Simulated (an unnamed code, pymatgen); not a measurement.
# Powder pattern of BeGeBi2

```
sample
1.0
    6.1104877000     0.0000000000     0.0000000000
    0.0000000000     6.1104877000     0.0000000000
    0.0000000000     0.0000000000    12.3716161200
Bi Ge Be
8 4 4
Direct
0.28555000 0.75000000 0.12500000
0.71445000 0.25000000 0.12500000
0.25000000 0.21445000 0.37500000
0.75000000 0.78555000 0.37500000
0.78555000 0.25000000 0.62500000
0.21445000 0.75000000 0.62500000
0.75000000 0.71445000 0.87500000
0.25000000 0.28555000 0.87500000
0.00000000 0.50000000 0.25000000
0.00000000 0.00000000 0.00000000
0.50000000 0.00000000 0.75000000
0.50000000 0.50000000 0.50000000
0.50000000 0.00000000 0.25000000
0.50000000 0.50000000 0.00000000
0.00000000 0.50000000 0.75000000
0.00000000 0.00000000 0.50000000
```

The structure is made up (other elements in a known structure type) and was relaxed with DFT (PBE) in that symmetry; it need not be stable.

Predict the lines for Cu Kα1 X-rays, λ = 1.54056 Å, 10° to 50° (lines of intensity 0.5 or more), with isotropic B of 1.21 Å² (Bi), 1.36 Å² (Ge) and 2.2 Å² (Be).

```csv
2θ (°),d (Å),I,hkl
25.119,3.5422,100.0,112
26.046,3.4182,4.9,103
28.842,3.0929,11.3,004
29.206,3.0552,19.4,200
33.557,2.6684,9.3,211
39.250,2.2934,1.6,105
39.528,2.2779,2.8,213
41.511,2.1736,33.4,204
41.777,2.1604,15.0,220
45.072,2.0098,3.6,301
48.904,1.8609,15.2,116
49.370,1.8444,24.1,312
49.664,1.8342,1.4,215
49.895,1.8262,0.6,303
```

The strongest lines are 112 at 25.12°, 204 at 41.51° and 312 at 49.37°. These are simulated lines (pymatgen; kinematic powder X-ray diffraction, neutral independent atoms without anomalous dispersion, Lorentz-polarisation factor of an unpolarised beam without monochromator).

Intensity goes as |F|² × multiplicity × Lorentz-polarisation factor, with F = Σ f exp(−B s²) × Σ exp 2πi(hx + ky + lz) over the elements, s = sin θ/λ (f in electrons):

| hkl | s (Å⁻¹) | Bi: f·T × phase sum | Ge: f·T × phase sum | Be: f·T × phase sum | abs F | m | LP | I |
| --- | --- | --- | --- | --- | --- | --- | --- | --- |
| 112 | 0.141 | 73.32 × (0.00+7.80i) | 27.12 × (4.00) | 2.45 × (4.00) | 584.1 | 8 | 39.4 | 100.0 |
| 303 | 0.274 | 58.76 × (-1.76+1.76i) | 20.73 × (2.00-2.00i) | 1.48 × (-2.00+2.00i) | 91.5 | 8 | 8.8 | 0.5 |
| 204 | 0.230 | 63.59 × (7.61) | 22.79 × (4.00) | 1.69 × (4.00) | 581.7 | 8 | 13.3 | 33.4 |

For 112, |F| is 83 % of what all atoms in phase would give; for 303 it is 16 %.

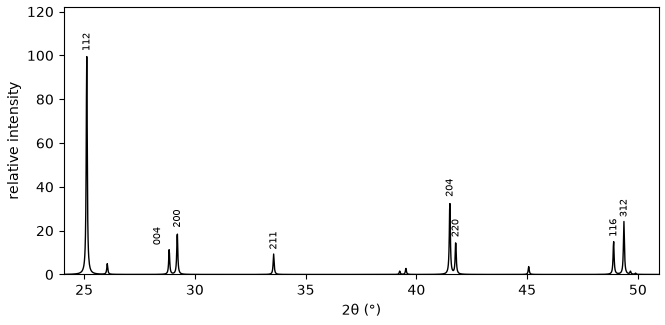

The lines, drawn with a common width; the strongest carry their indices.

What the underlying runs cost (BeGeBi2), all on 4 threads of Arm Neoverse V1, shared host:

| program | run | level | atoms | k-mesh | cutoff | wall time |
| --- | --- | --- | --- | --- | --- | --- |
| pymatgen | X-ray powder pattern | – | – | – | – | 1.8 s |
| unnamed code | cell relaxation | PBE | 8 | 6×6×6 | 420 eV | 48 s |

[Logs are printed without paths, hosts, clocks, repeated set-up lines and the standing remarks that a program may print on its own settings, such as how far it seeks lower states.]

[A formula made up here can match a known compound.]
